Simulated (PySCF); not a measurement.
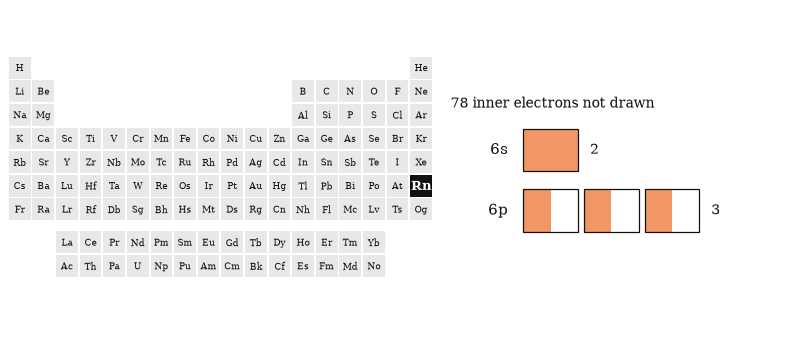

Left, the place of radon in the periodic table; right, the outer shells of the nominal configuration: a box for each of the 2l + 1 orbitals, shaded by the share of the shell that is filled, with the electron count at the right.

# Atomic calculation, with input and output: Rn³⁺

- system: Rn³⁺, configuration 1s2 2s2 2p6 3s2 3p6 3d10 4s2 4p6 4d10 4f14 5s2 5p6 5d10 6s2 6p3, multiplicity 4.
- method: unrestricted M06, aug-cc-pVQZ-DK3, spin-free X2C-1e, Gaussian nucleus (PySCF)

Log (extracts):
```
damping factor = 0
level_shift factor = 0
DIIS = <class 'pyscf.scf.diis.CDIIS'>
diis_start_cycle = 1
diis_space = 10
diis_damp = 0
SCF conv_tol = 1e-09
SCF conv_tol_grad = None
number electrons alpha = 43  beta = 40
XC functionals = M06
    Y. Zhao and D. G. Truhlar.,  Theor. Chem. Acc. 120, 215 (2008)
    Y. Zhao and D. G. Truhlar.,  Theor. Chem. Acc. 120, 215 (2008)
cycle= 1 E= -23557.4210333493  delta_E= -0.00444  |g|= 0.0221  |ddm|= 1.72
cycle= 2 E= -23557.4211040783  delta_E= -7.07e-05  |g|= 0.0135  |ddm|= 0.218
cycle= 3 E= -23557.4211320869  delta_E= -2.8e-05  |g|= 0.00035  |ddm|= 0.0703
cycle= 4 E= -23557.4211321532  delta_E= -6.63e-08  |g|= 5.04e-05  |ddm|= 0.00333
cycle= 5 E= -23557.4211321546  delta_E= -1.3e-09  |g|= 4.2e-06  |ddm|= 0.00035
cycle= 6 E= -23557.4211321546  delta_E=    0  |g|= 2.81e-07  |ddm|= 6.16e-05
converged SCF energy = -23557.4211321546  <S^2> = 3.750285  2S+1 = 4.0001425
```

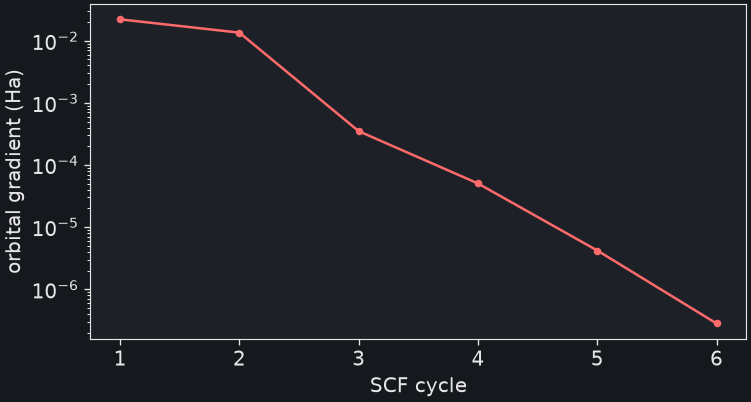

Convergence: orbital gradient against the SCF cycle. The residual falls at every step. It goes from 0.022 to 2.8×10⁻⁷ in 6 steps.

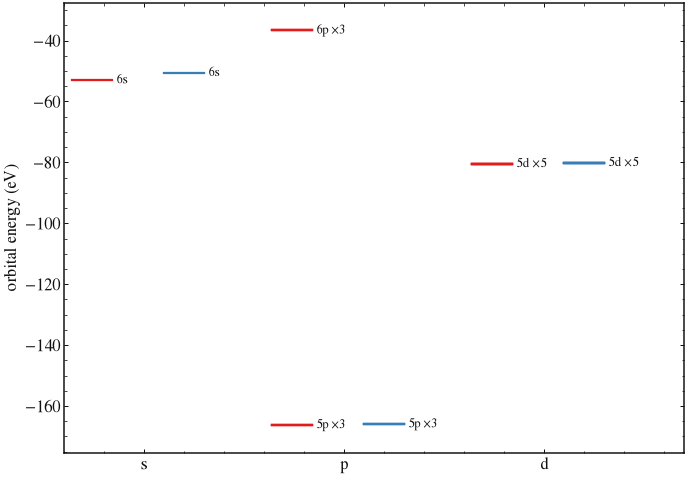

Orbital energies of the mean field, from the top down to −166.2 eV, by angular momentum, α spin at the left of each column and β at the right; ×n counts the orbitals under one label. The highest filled orbital is 6p α at −36.7 eV, the lowest empty one p β at −32.5 eV.

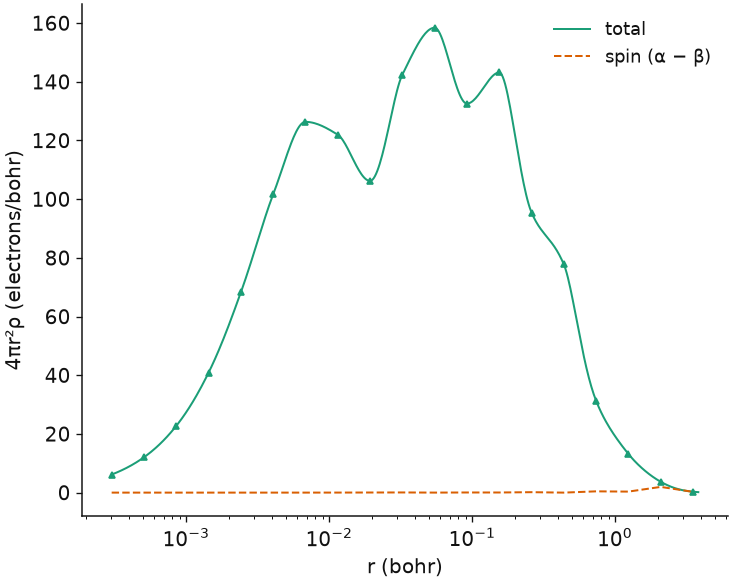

Spherically averaged radial density 4πr²ρ of the mean field and its spin part; markers are the stored points, which are sparse, and the line is a monotone interpolation between them. The largest stored value is 158 electrons/bohr at r = 0.055 bohr. Root-mean-square radii of the shells: 4f 0.442, 5s 0.818, 5p 0.920, 5d 1.14, 6s 1.90, 6p 2.27 bohr.

The input:
```python
from pyscf import gto, scf, dft, mp, cc
import basis_set_exchange as bse
mol = gto.M(atom="Rn 0 0 0", charge=3, spin=3, symmetry="D2h",
            basis=gto.basis.parse(bse.get_basis("aug-cc-pVQZ-DK3", elements=["Rn"], fmt="nwchem")),
            nucmod="G")
mf = dft.UKS(mol, xc="M06").sfx2c1e()
mf.irrep_nelec = {'Ag': (12, 12), 'B1g': (3, 3), 'B2g': (3, 3), 'B3g': (3, 3), 'Au': (1, 1), 'B1u': (7, 6), 'B2u': (7, 6), 'B3u': (7, 6)}
mf.kernel()
```

The script is an equivalent of what the driver set up; the driver started from orbitals of its own, so the log can be shorter than this script's would be, and it computed the properties (radii, ⟨L²⟩, response) afterwards. It held the occupations shell by shell, which the script's counts by irreducible representation don't always enforce.

Key numbers:

- outcome: converged
- total energy: −23557.4211 hartree
- ⟨S²⟩: 3.750
- SCF iterations: 6
- hardware: 1 CPU thread, shared host
- CPU time: 18 s (integrals apart)

Remarks:

Radii and densities are those of the two-component orbitals, without the picture-change correction, so the innermost s shells come out slightly too small (about 1 % for 1s near Z = 40, more for heavier atoms).
